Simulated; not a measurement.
## Mg(0001) / 4.25 Å vacuum / Mg(0001) under bias

Aim: the current through Mg(0001) / 4.25 Å vacuum / Mg(0001) against voltage, with the density solved under bias.

Method: plane-wave DFT, PBE, PAW files; density and current solved under bias between two reservoirs (Landauer), atoms on ideal sites.

## Step 1: The starting structure

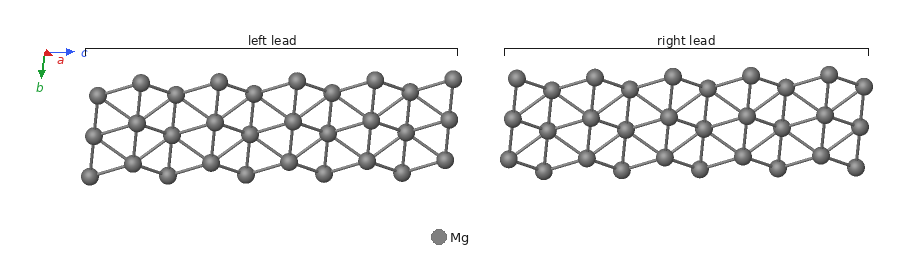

The starting structure, seen from the side, with the c axis across the page (magnesium grey). 1×3×1 cells are drawn.

The cell holds 20 atoms: 20 Mg. Cell: a = 3.209 Å, b = 3.209 Å, c = 65.143 Å, α = 90.0°, β = 90.0°, γ = 120.0°. It derives from Mg. Regions: left lead, 10 atoms (10 Mg); right lead, 10 atoms (10 Mg). Vacuum lies along c.

## Step 2: Under bias

The density is solved on a 7×7 mesh with one point along the slab's normal, since vacuum closes the cell; the transmission takes a finer 16×16 mesh, because tunnelling weighs small parts of the zone. The current is taken at 300 K, and the energy step of 0.036 eV resolves that Fermi function; the density is filled with the wider smearing of 0.1 eV, which the coarser mesh needs. The outer part of each lead acts as a reservoir.

The input, input.yaml:

```yaml
crystal:
  lattice:
    - [3.20927, 0.0, 0.0]
    - [-1.604635, 2.7793093476, 0.0]
    - [0.0, 0.0, 65.14297]
  atoms:
    - { symbol: Mg, position: [0.3333333333, 0.6666666667, 0.1074559542] }
    - { symbol: Mg, position: [0.6666666667, 0.3333333333, 0.1474474529] }
    - { symbol: Mg, position: [0.3333333333, 0.6666666667, 0.1874389516] }
    - { symbol: Mg, position: [0.6666666667, 0.3333333333, 0.2274304503] }
    - { symbol: Mg, position: [0.3333333333, 0.6666666667, 0.267421949] }
    - { symbol: Mg, position: [0.6666666667, 0.3333333333, 0.3074134477] }
    - { symbol: Mg, position: [0.3333333333, 0.6666666667, 0.3474049464] }
    - { symbol: Mg, position: [0.6666666667, 0.3333333333, 0.3873964451] }
    - { symbol: Mg, position: [0.3333333333, 0.6666666667, 0.4273879438] }
    - { symbol: Mg, position: [0.6666666667, 0.3333333333, 0.4673794425] }
    - { symbol: Mg, position: [0.6666666667, 0.3333333333, 0.5326205575] }
    - { symbol: Mg, position: [0.3333333333, 0.6666666667, 0.5726120562] }
    - { symbol: Mg, position: [0.6666666667, 0.3333333333, 0.6126035549] }
    - { symbol: Mg, position: [0.3333333333, 0.6666666667, 0.6525950536] }
    - { symbol: Mg, position: [0.6666666667, 0.3333333333, 0.6925865523] }
    - { symbol: Mg, position: [0.3333333333, 0.6666666667, 0.732578051] }
    - { symbol: Mg, position: [0.6666666667, 0.3333333333, 0.7725695497] }
    - { symbol: Mg, position: [0.3333333333, 0.6666666667, 0.8125610484] }
    - { symbol: Mg, position: [0.6666666667, 0.3333333333, 0.8525525471] }
    - { symbol: Mg, position: [0.3333333333, 0.6666666667, 0.8925440458] }
kpoints:
  mp_grid: { grid: [7, 7, 1] }
hamiltonian:
  xc: pbe
scf:
  occupations: { method: fermi_dirac, width: 0.1 }
  max_iter: 80
output:
  current_voltage:
    leads: [[4, 6], [14, 16]]
    bias: [0.3, 0.6, 1.0, 1.5, 2.0, 2.5, 3.0]
    kmesh: [16, 16]
    de: 0.036
    electrode_ends: [9, 10]
  write_potential: true
  write_density: true
  volumetric_format: npy
  elf: true
```

Launch:

```sh
dft run input.yaml --threads 8 --pin off --max-ram 14336MiB --backend cpu --events-out ev --progress --plain --runs-dir out
```

Numbers of over 12 decimals in the logs are rounded to 6 here.

What it wrote:

```text
Engine: dft, aarch64-unknown-linux-gnu
Pseudopotentials: kind: paw
Pseudopotential: Mg, paw, valence charge 10, recommended cutoff 420 eV (normal), Mg.paw
Functional definition: PBE
  parameter kappa = 0.804
  parameter beta = 0.066725
  exchange = pbe_x(kappa = kappa, mu = beta*pi^2/3)
  correlation = pbe_c(beta = beta)
Crystal: 20 atoms, lattice volume = 581.046 Å³
Basis set: ecut = 420 eV, 11545 PW (Γ)
Bands: 120, of which v1, the nominal top of the filled ones, is band 100 counted from 1 (99 counted from 0)
Symmetry: 12 space group operations
Space group: P-6m2 (ITA 187), of the structure as read, at distance tolerance 8.3e-5 Å
k-points: 8 of 49 (time reversal used)
Non-local potential: Mg, projectors of the file, l = 0: 3, l = 1: 2, l = 2: 1
PAW form: soft (Blöchl's): semilocal exchange-correlation on the pseudo side does not see the compensation charge
PAW one-centre angular grid: Mg, 110 points (default); XC on 64 Gauss nodes
Initial density: superposition of atomic densities (neutral atoms: chi_scale 0, normalization atom), corrected by the library's trained network
Initial wavefunctions: pseudopotential atomic-orbital guess
Functional: x = pbe(κ = 0.804, μ = 0.219515), c = pbe(β = 0.066725)
SCF iter   1: F=—  HF=-38475.204187 eV  |F-HF|=—  |Δ(HF+E_count)|=         —  Δρ=1.05e-3  dr2=1.11e0  ethr=1.77e-3  ⟨swp⟩=10.8  Hψ=4359  notcnv=0  defer=22
preconditioner: auto → LDOS  [metal: Δε(μ)=0.023 eV  Ē_g=4.980 eV  σ=0.100 eV  W_gap=0.06  n_scr=88 (ndim 8)  ℏωp=9.7 eV  f_vac=0.161  D(μ)=8.85/eV (n_scr^D=34)  β→1.0]
SCF iter   2: F=—  HF=-38475.196250 eV  |F-HF|=—  |Δ(HF+E_count)|=   7.94e-3  Δρ=3.36e-4  dr2=2.17e-2  ethr=5.53e-4  ⟨swp⟩=1.6  Hψ=1120  notcnv=0  defer=19
SCF iter   3: F=—  HF=-38475.195480 eV  |F-HF|=—  |Δ(HF+E_count)|=   7.70e-4  Δρ=1.07e-4  dr2=6.55e-4  ethr=1.09e-5  ⟨swp⟩=2.0  Hψ=1090  notcnv=0  defer=19
SCF iter   4: F=—  HF=-38475.195470 eV  |F-HF|=—  |Δ(HF+E_count)|=   9.62e-6  Δρ=2.45e-5  dr2=1.75e-5  ethr=3.27e-7  ⟨swp⟩=2.1  Hψ=1087  notcnv=0  defer=19
SCF iter   5: F=—  HF=-38475.195384 eV  |F-HF|=—  |Δ(HF+E_count)|=   8.60e-5  Δρ=5.70e-6  dr2=6.19e-7  ethr=8.76e-9  ⟨swp⟩=2.2  Hψ=1599  notcnv=0  defer=19
SCF iter   6: F=-38475.195384 eV  HF=-38475.195384 eV  |F-HF|=1.61e-8  |Δ(HF+E_count)|=   1.63e-8  Δρ=1.72e-6  dr2=2.47e-8  ethr=5.00e-11  ⟨swp⟩=14.1  Hψ=3336  notcnv=0
SCF 1 converged in 6 iterations: F = -38475.195384 eV  dr2 = 2.47e-8
  greatest PAW one-centre occupation: 1.000 electrons in one spin orbital (limit 2), on the Mg atom at site 11 (counted from 0), in its partial waves of l = 0
bias +0 V, iteration  1: dr2 1.65e-2 eV, mean Fermi level 3.8006 eV
bias +0 V, iteration  2: dr2 2.43e-4 eV, mean Fermi level 3.8049 eV
bias +0 V, iteration  3: dr2 1.24e-5 eV, mean Fermi level 3.8056 eV
bias +0 V, iteration  4: dr2 5.09e-7 eV, mean Fermi level 3.8058 eV
bias +0 V, iteration  5: dr2 1.20e-8 eV, mean Fermi level 3.8059 eV
bias +0.3 V, iteration  1: dr2 1.86e1 eV, mean Fermi level 3.7967 eV
bias +0.3 V, iteration  2: dr2 7.21e-1 eV, mean Fermi level 3.8085 eV
bias +0.3 V, iteration  3: dr2 2.92e-3 eV, mean Fermi level 3.8087 eV
bias +0.3 V, iteration  4: dr2 4.04e-5 eV, mean Fermi level 3.8092 eV
bias +0.3 V, iteration  5: dr2 1.10e-6 eV, mean Fermi level 3.8092 eV
bias +0.3 V, iteration  6: dr2 1.76e-7 eV, mean Fermi level 3.8092 eV
bias +0.3 V, iteration  7: dr2 8.21e-9 eV, mean Fermi level 3.8092 eV
bias +0.6 V, iteration  1: dr2 1.81e-2 eV, mean Fermi level 3.8092 eV
bias +0.6 V, iteration  2: dr2 4.66e-4 eV, mean Fermi level 3.8085 eV
bias +0.6 V, iteration  3: dr2 4.44e-5 eV, mean Fermi level 3.8080 eV
bias +0.6 V, iteration  4: dr2 1.50e-5 eV, mean Fermi level 3.8078 eV
bias +0.6 V, iteration  5: dr2 7.16e-7 eV, mean Fermi level 3.8078 eV
bias +0.6 V, iteration  6: dr2 2.70e-8 eV, mean Fermi level 3.8077 eV
bias +1 V, iteration  1: dr2 1.01e-2 eV, mean Fermi level 3.8044 eV
bias +1 V, iteration  2: dr2 5.18e-4 eV, mean Fermi level 3.8028 eV
bias +1 V, iteration  3: dr2 1.67e-4 eV, mean Fermi level 3.8022 eV
bias +1 V, iteration  4: dr2 1.03e-5 eV, mean Fermi level 3.8020 eV
bias +1 V, iteration  5: dr2 3.05e-6 eV, mean Fermi level 3.8020 eV
bias +1 V, iteration  6: dr2 1.14e-7 eV, mean Fermi level 3.8020 eV
bias +1 V, iteration  7: dr2 5.03e-8 eV, mean Fermi level 3.8020 eV
bias +1.5 V, iteration  1: dr2 2.61e-1 eV, mean Fermi level 3.7908 eV
bias +1.5 V, iteration  2: dr2 1.16e-2 eV, mean Fermi level 3.7898 eV
bias +1.5 V, iteration  3: dr2 2.59e-3 eV, mean Fermi level 3.7903 eV
bias +1.5 V, iteration  4: dr2 3.92e-5 eV, mean Fermi level 3.7901 eV
bias +1.5 V, iteration  5: dr2 3.31e-6 eV, mean Fermi level 3.7901 eV
bias +1.5 V, iteration  6: dr2 2.79e-6 eV, mean Fermi level 3.7901 eV
bias +1.5 V, iteration  7: dr2 2.83e-7 eV, mean Fermi level 3.7901 eV
bias +1.5 V, iteration  8: dr2 8.22e-9 eV, mean Fermi level 3.7901 eV
bias +2 V, iteration  1: dr2 5.45e-1 eV, mean Fermi level 3.7714 eV
bias +2 V, iteration  2: dr2 1.00e-2 eV, mean Fermi level 3.7694 eV
bias +2 V, iteration  3: dr2 2.80e-3 eV, mean Fermi level 3.7701 eV
bias +2 V, iteration  4: dr2 1.79e-5 eV, mean Fermi level 3.7698 eV
bias +2 V, iteration  5: dr2 7.26e-6 eV, mean Fermi level 3.7698 eV
bias +2 V, iteration  6: dr2 3.42e-7 eV, mean Fermi level 3.7698 eV
bias +2 V, iteration  7: dr2 2.96e-8 eV, mean Fermi level 3.7698 eV
[...]
bias +2.5 V, iteration  5: dr2 4.92e-6 eV, mean Fermi level 3.7623 eV
bias +2.5 V, iteration  6: dr2 1.90e-7 eV, mean Fermi level 3.7622 eV
bias +2.5 V, iteration  7: dr2 4.94e-9 eV, mean Fermi level 3.7622 eV
bias +3 V, iteration  1: dr2 6.07e-1 eV, mean Fermi level 3.7603 eV
bias +3 V, iteration  2: dr2 4.86e-2 eV, mean Fermi level 3.7636 eV
bias +3 V, iteration  3: dr2 1.77e-2 eV, mean Fermi level 3.7610 eV
bias +3 V, iteration  4: dr2 2.87e-3 eV, mean Fermi level 3.7623 eV
bias +3 V, iteration  5: dr2 3.96e-4 eV, mean Fermi level 3.7620 eV
bias +3 V, iteration  6: dr2 3.73e-5 eV, mean Fermi level 3.7618 eV
bias +3 V, iteration  7: dr2 3.90e-6 eV, mean Fermi level 3.7617 eV
bias +3 V, iteration  8: dr2 6.49e-7 eV, mean Fermi level 3.7617 eV
bias +3 V, iteration  9: dr2 2.20e-8 eV, mean Fermi level 3.7617 eV
transmission: 108 of 1080 steps passed
transmission: 216 of 1080 steps passed
[...]
transmission: 1140 of 1140 steps passed
WARN: The output density's exchange-correlation potential varies sharply where the density is thin. Do not read a vacuum level from v_tot or v_xc, or from such a field of the output density. On a cell that repeats whose density bears no net charge and no dipole along the vacuum's axis use v_es (v_loc + v_h of the components); under efield.dipole_correction with no amplitude use v_es + v_field, which holds any externa [...]
SCF converged after 6 iterations
Free energy (F): -38475.195384 eV
Harris-Foulkes:  -38475.195384 eV  (|F-HF|=1.61e-8)
Internal energy: -38474.905430 eV  (E = F + TS)
E sigma→0 (E₀):  -38475.050407 eV
Entropy (-TS):   -0.289954 eV (-14.498 meV/atom)
Fermi energy:    3.799991 eV
--- Per-component energies (eV) ---
  E_band       = -7539.969296
  E_kinetic    = 1492.036704
  E_local      = -152049.057851  (includes V_loc(G=0)·N_el)
  E_nonlocal   = 1914.880900
  E_hartree    = 71199.935482
  E_xc         = -564.746058
  E_vxc        = -728.381060  (∫ρ·V_xc dr)
  E_paw        = -5852.278810  (= ΣΔE_a)
  E_vpaw       = -569.346596  (= ΣTr[D̂ρ^β])
  E_aug_tail   = -0.000075  (compensation charges beyond the density's cutoff)
  E_ewald      = 45384.324279
  E_smearing   = -0.289954  (= −TS)
  E_closure    = 0.000000  (closes the sum)
  Σ components = -38475.195384   (vs F -38475.195384, Δ=0.00e0)
--- Band table (eV; the first three rows and the last of 8) ---
  k-point 0: bands = [... 96 lower, 0.6805, 0.8539, 1.5375, 1.8152, 2.2620, 2.5766, 3.4042, 3.7086, ... 16 higher]
  k-point 1: bands = [... 96 lower, 1.0652, 1.2375, 1.9195, 2.1992, 2.6310, 2.9466, 3.7773, 4.0780, ... 16 higher]
  k-point 2: bands = [... 96 lower, 2.2041, 2.3717, 3.0446, 3.3196, 3.7348, 4.0441, 4.8276, 5.1156, ... 16 higher]
  k-point 7: bands = [... 96 lower, 4.1110, 4.1406, 4.1413, 4.1638, 4.1693, 4.2078, 4.2835, 4.2891, ... 16 higher]
--- Current–voltage curve ---
  leads      : [4, 6] from 7.00 to 30.45 and [14, 16] from 34.70 to 58.14 Å, reservoirs outside 21.92 and 43.22
  electrodes : end at 30.45 and 34.70 Å
  density    : 169 bands, filled at a thermal energy of 1.000e-1 eV; current at 300 K
  bias (V)   current (A)   every other point   every other energy   edges, levels   drop (V)   electrons moved   misfit (meV)   iterations
        +0      0.0000e0            0.0000e0             0.0000e0        0.0000e0     +0.000            0.00e0           21.6   5
      +0.3     6.6106e-6           7.2086e-6            6.6082e-6      8.6280e-10     +0.217           5.20e-3           42.8   7
      +0.6     1.0936e-5           1.0984e-5            1.0937e-5       1.6112e-9     +0.448           1.07e-2           58.7   6
        +1     1.8337e-5           1.8353e-5            1.8338e-5       1.1857e-8     +0.753           1.80e-2           84.8   7
      +1.5     2.9911e-5           2.9666e-5            2.9913e-5       2.1437e-8     +1.077           2.60e-2          149.1   8
        +2     4.2484e-5           4.1067e-5            4.2489e-5       3.8205e-8     +1.356           3.18e-2          236.2   7
      +2.5     5.6301e-5           5.4556e-5            5.6312e-5       2.3231e-8     +1.705           3.94e-2          279.8   7
        +3     7.0424e-5           6.7731e-5            7.0445e-5       2.4672e-8     +2.117           5.02e-2          294.7   9
  At 0 V the conductance is 2.5450e-5 S, 2.8533e14 S/m².
```

Run time: 8 min. Hardware: 8 threads of Arm Neoverse V1, shared host; peak memory 3.6 GiB; 53 min of CPU time.

Reading the cycles: dr2 is the Hartree energy of the density residual (eV), the measure of convergence; HF is the Harris–Foulkes estimate of the energy, which meets the free energy F at convergence.

Numbers from this step:

```yaml
free_energy: -38475.1954 eV
energy_at_zero_smearing: -38475.0504 eV
fermi_energy: 3.800 eV
conductance_at_0_v: 2.85e14 S/m²
conductance_at_0_v_per_cell: 0.3285 G₀
current_at_0p3_v: 6.61e-6 A
voltage_drop_at_0p3_v: 0.2170 V
current_at_0p6_v: 1.09e-5 A
voltage_drop_at_0p6_v: 0.4478 V
current_at_1_v: 1.83e-5 A
voltage_drop_at_1_v: 0.7527 V
current_at_1p5_v: 2.99e-5 A
voltage_drop_at_1p5_v: 1.077 V
current_at_2_v: 4.25e-5 A
voltage_drop_at_2_v: 1.356 V
current_at_2p5_v: 5.63e-5 A
```

Cell area 8.920 Å². Current through one cell, I against bias:

| bias (V) | current through one cell, I (μA) |
| --- | --- |
| 0.00 | 0 |
| 0.30 | 6.61 |
| 0.60 | 10.9 |
| 1.00 | 18.3 |
| 1.50 | 29.9 |
| 2.00 | 42.5 |
| 2.50 | 56.3 |
| 3.00 | 70.4 |

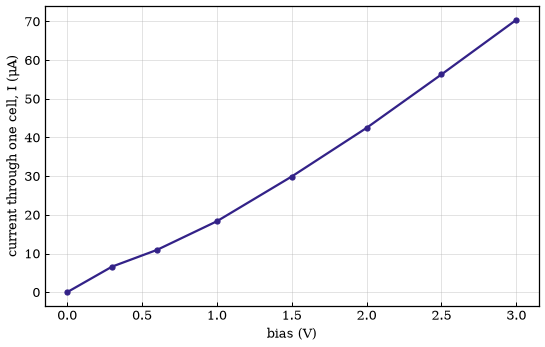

Current through one cell, I against bias.

Curves for up to five of the biases; the window between the two Fermi levels is ±V/2. Table of transmission per spin, zone mean by energy, zero at the mean Fermi level; read off at these points:

| energy (eV) | 0 V | 0.6 V | 1.5 V | 2 V | 3 V |
| --- | --- | --- | --- | --- | --- |
| -1.50 | - | - | - | - | 0.163 |
| -1.00 | - | - | 0.200 | 0.207 | 0.215 |
| -0.50 | - | 0.178 | 0.188 | 0.211 | 0.238 |
| 0.00 | 0.321 | 0.225 | 0.181 | 0.248 | 0.316 |
| 0.07 | 0.359 | 0.243 | 0.236 | 0.279 | 0.323 |
| 0.18 | 0.390 | 0.229 | 0.285 | 0.276 | 0.350 |
| 0.40 | - | 0.329 | 0.300 | 0.366 | 0.330 |
| 0.50 | - | 0.370 | 0.344 | 0.318 | 0.344 |
| 0.76 | - | - | 0.436 | 0.397 | 0.304 |
| 0.83 | - | - | 0.392 | 0.424 | 0.362 |
| 1.00 | - | - | 0.381 | 0.377 | 0.389 |
| 1.50 | - | - | - | - | 0.460 |

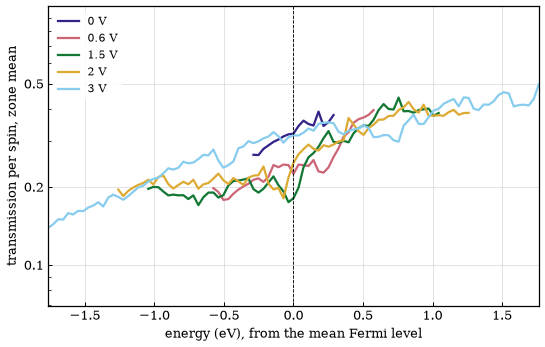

Transmission per spin, zone mean against energy.

The open channels of the leads at 0 V, zone mean by energy, zero at the Fermi level:

| energy (eV) | channels left | channels right |
| --- | --- | --- |
| -0.288 | 0.848 | 0.848 |
| -0.252 | 0.824 | 0.824 |
| -0.216 | 0.871 | 0.871 |
| -0.180 | 0.895 | 0.895 |
| -0.144 | 0.941 | 0.941 |
| -0.108 | 0.941 | 0.941 |
| -0.072 | 0.941 | 0.941 |
| -0.036 | 0.941 | 0.941 |
| 0.000 | 0.918 | 0.918 |
| 0.036 | 1.06 | 1.06 |
| 0.072 | 1.06 | 1.06 |
| 0.108 | 0.965 | 0.965 |
| 0.144 | 0.988 | 0.988 |
| 0.180 | 1.08 | 1.08 |
| 0.216 | 1.01 | 1.01 |
| 0.252 | 1.01 | 1.01 |
| 0.288 | 0.965 | 0.965 |

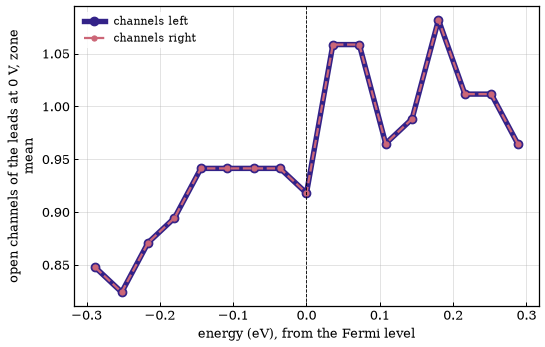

Open channels of the leads at 0 V, zone mean, plotted against energy.

Table of Hartree potential energy less that at 0 V, planar mean by z:

| z (Å) | 0.3 V (eV) | 0.6 V (eV) | 1 V (eV) | 1.5 V (eV) | 2 V (eV) | 2.5 V (eV) | 3 V (eV) |
| --- | --- | --- | --- | --- | --- | --- | --- |
| 0 | -0.00768 | -0.00654 | 0.00479 | 0.00137 | -0.0100 | -0.00762 | 0.00206 |
| 10 | 0.145 | 0.288 | 0.479 | 0.708 | 0.932 | 1.17 | 1.41 |
| 20 | 0.115 | 0.234 | 0.393 | 0.573 | 0.735 | 0.917 | 1.12 |
| 30 | 0.0997 | 0.206 | 0.342 | 0.506 | 0.665 | 0.827 | 1.00 |
| 40 | -0.0951 | -0.195 | -0.338 | -0.483 | -0.599 | -0.764 | -0.971 |
| 50 | -0.128 | -0.264 | -0.444 | -0.672 | -0.898 | -1.12 | -1.34 |
| 60 | -0.148 | -0.289 | -0.481 | -0.720 | -0.977 | -1.21 | -1.44 |

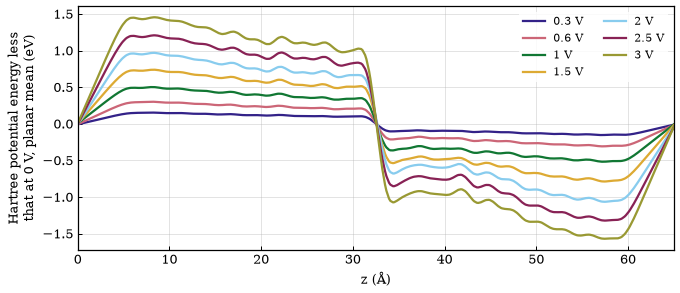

Hartree potential energy less that at 0 V, planar mean, plotted against z.

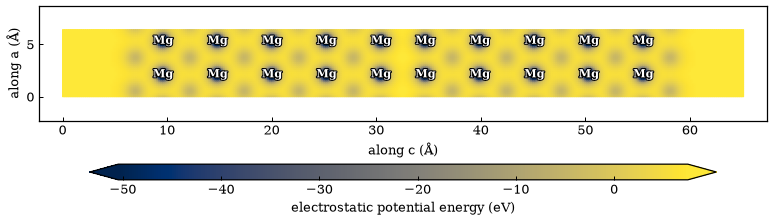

Electrostatic potential energy in the ca plane at fractional y = 0.333, with atoms of Mg within 0.2 Å of it. With pseudopotentials it is smooth inside the atoms' cores, unlike the true potential.

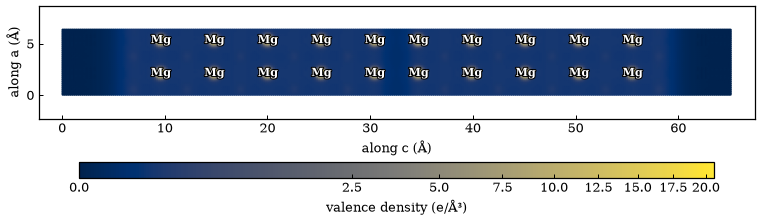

Valence density in the ca plane at fractional y = 0.333, with atoms of Mg within 0.2 Å of it. It is the smooth field of the valence electrons, not physical close to the nuclei. The colour scale is stretched toward low values.

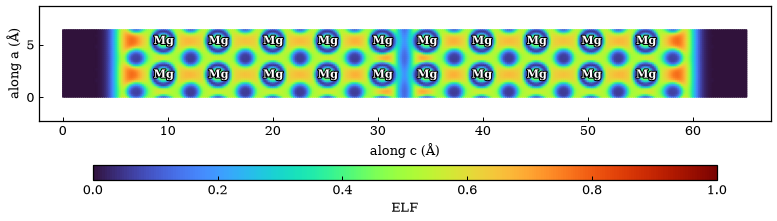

ELF in the ca plane at fractional y = 0.333, with atoms of Mg within 0.2 Å of it. It is the smooth field of the valence electrons, not physical close to the nuclei.

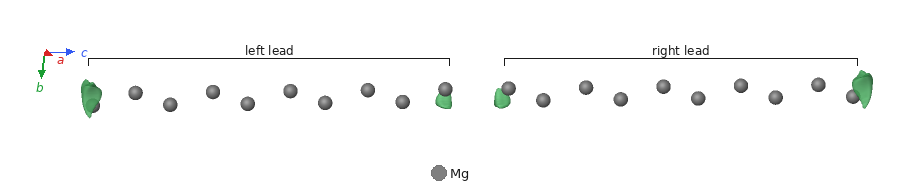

Surface of ELF = 0.7.

The biased cycles converged, and the potential of a lead differs from one period to the next by at most 295 meV, more than the few hundredths of an eV wanted.

By hand: at 3 V the transmission averages 0.303 per spin between −V/2 and V/2, so I ≈ G0 T V = 7.748×10⁻⁵ S × 0.303 × 3 V = 7.0e-5 A, against 7.0e-5 A from the program's sum.

## Step 3: Slope of the curve

This step: plane-wave DFT, PBE, PAW files; density and current solved under bias between two reservoirs (Landauer), differences of the sweep.

Table of dI/dV by differences by bias:

| bias (V) | dI/dV by differences (G0 a cell) |
| --- | --- |
| 0.15 | 0.284 |
| 0.45 | 0.186 |
| 0.80 | 0.239 |
| 1.25 | 0.299 |
| 1.75 | 0.325 |
| 2.25 | 0.357 |
| 2.75 | 0.365 |

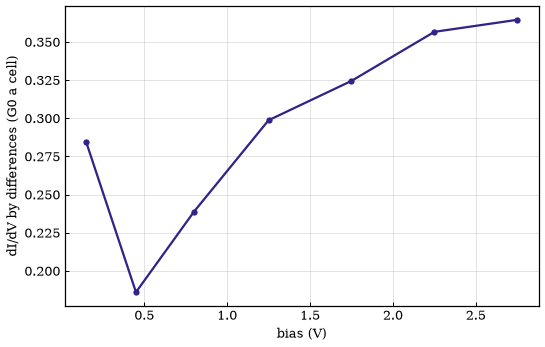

dI/dV by differences against bias.

(Continued in part 2 of 2.)

[Logs are printed without paths, hosts, clocks, repeated set-up lines and the standing remarks that a program may print on its own settings, such as how far it seeks lower states.]

[Hosts, paths, dates, database ids (printed as entryN), source tags and the programs' standing remarks are cut or masked in the printed files.]
